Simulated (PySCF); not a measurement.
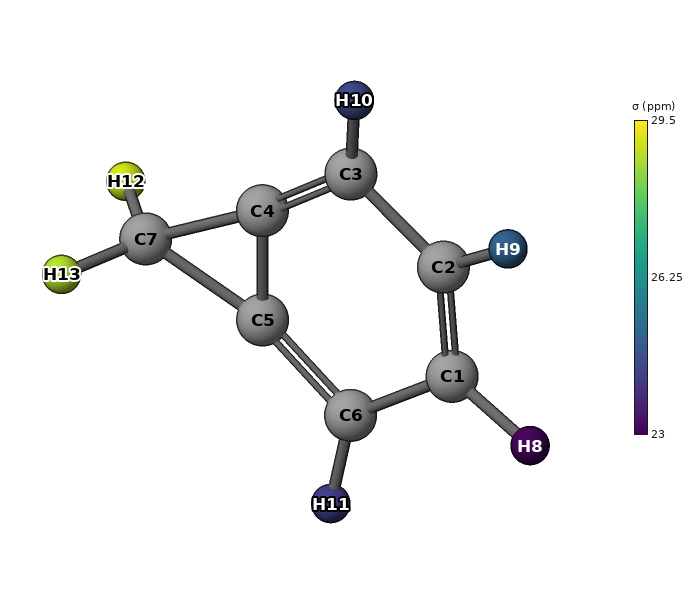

Atoms are coloured by their isotropic NMR shieldings (H only, the others grey). Geometry: a frame of a GFN2-xTB molecular-dynamics simulation, not a minimum. Properties computed with GIAO PBE0/pcSseg-1 NMR shielding, non-relativistic, gas phase (PySCF 2.14.0).

**Which H atom is the most shielded (lowest chemical shift)?**

H12 (29.02 ppm).

**Which H atom is the least shielded (highest chemical shift)?**

H8 (23.13 ppm).

**How wide is the range of H shifts?**

5.89 ppm.

Give the isotropic NMR shieldings of the H atoms atom by atom.

```csv
atom,σ (ppm)
H8,23.13
H9,25.01
H10,24.40
H11,24.22
H12,29.02
H13,28.76
```

Timing: the PBE0/pcSseg-1 NMR shielding run behind this (13 atoms in its input) needed 37 s (wall time) on one thread (processor not recorded).
